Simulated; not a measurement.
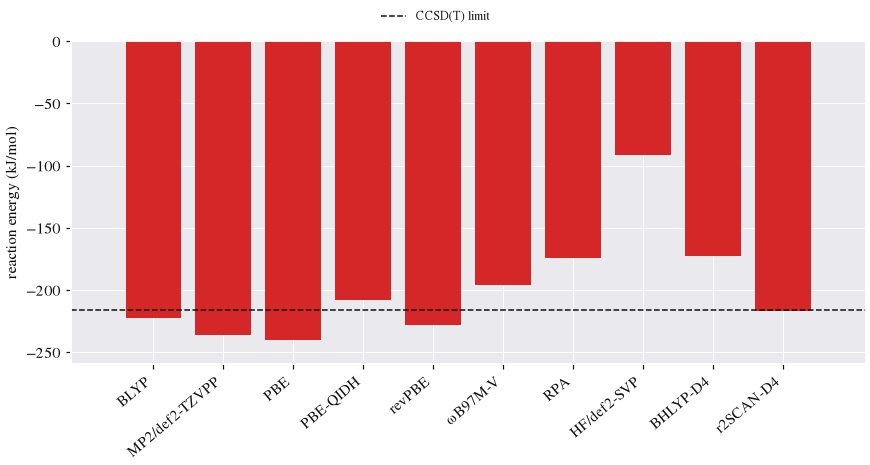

Electronic reaction energy of AlNH₄O ([NH2][AlH][OH]) + F ([F]) [doublet] → AlNH₃O ([NH2][Al][OH]) [doublet] + HF (F) (SMILES in brackets) at several levels (functionals in def2-TZVPP unless a basis is named), isolated molecules at PBE0-D4 triple-zeta geometries, minima by their frequencies, no zero-point or thermal terms. The line is frozen-core CCSD(T) at the basis limit (MP2 extrapolated from triple and quadruple zeta, plus CCSD(T) less MP2 in a smaller set). PBE-QIDH and RPA hold a correlation term that converges slowly with the basis, so part of the distance to the limit is basis error. No dispersion term is added to BLYP, PBE, PBE-QIDH and revPBE. The distance of MP2/def2-TZVPP and HF/def2-SVP to the limit includes basis error. The limit lies 12.5 kJ/mol from CCSD(T)/def2-TZVPP, so the line itself is uncertain by a part of that.

### What range do the values span, the line included?

From −240.0 kJ/mol (PBE) to −91.5 kJ/mol (HF/def2-SVP).

### What do zero-point energy and temperature add?

Zero-point change 4.9 kJ/mol; at 298.15 K and 1 bar the CCSD(T) limit plus thermal terms gives an enthalpy of reaction of −209.0 and a free energy of −213.8 kJ/mol (harmonic PBE0-D4 modes, ideal gas).
